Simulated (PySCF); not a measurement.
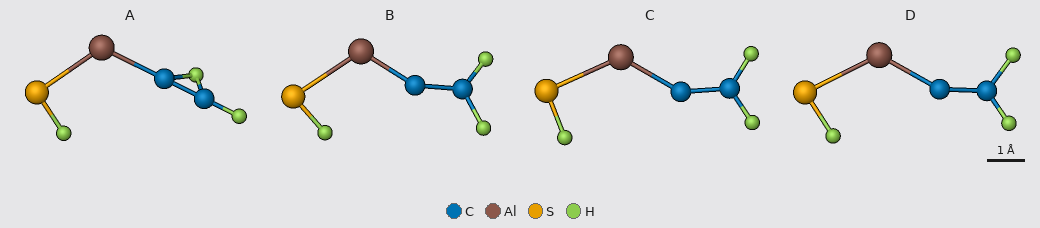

4 geometries from one relaxation of C$_{2}$H$_{3}$AlS, in shuffled order. Style: ball-and-stick. Shown face on.



Computed with RKS PBE-D4/def2-SVP, density fitting (PySCF). 

> Put them in the order of the run, from the start to the converged end.

A, B, D, C. They are steps 0, 5, 10, 28, at +319.4 kJ/mol, +65.2 kJ/mol, +33.1 kJ/mol relative to the last. After 28 geometry steps the energy has fallen by 319.4 kJ/mol. An H atom moves most after the best rigid fit: 1.25 Å. By element the largest moves are H 1.25 Å, C 0.44 Å, Al 0.44 Å, S 0.29 Å. Some distances before and after: C–H 1.221 → 2.172 Å, C–C 1.210 → 1.329 Å, C–H 1.060 → 1.108 Å, Al–S 2.176 → 2.214 Å. Bond angles that change, for instance: C–C–H 64.7° → 125.8°, C–C–H 179.9° → 119.4°, C–C–Al 179.8° → 146.0°. The run took 3.5 min on 2 threads of Intel Xeon @ 2.60GHz (shared host).
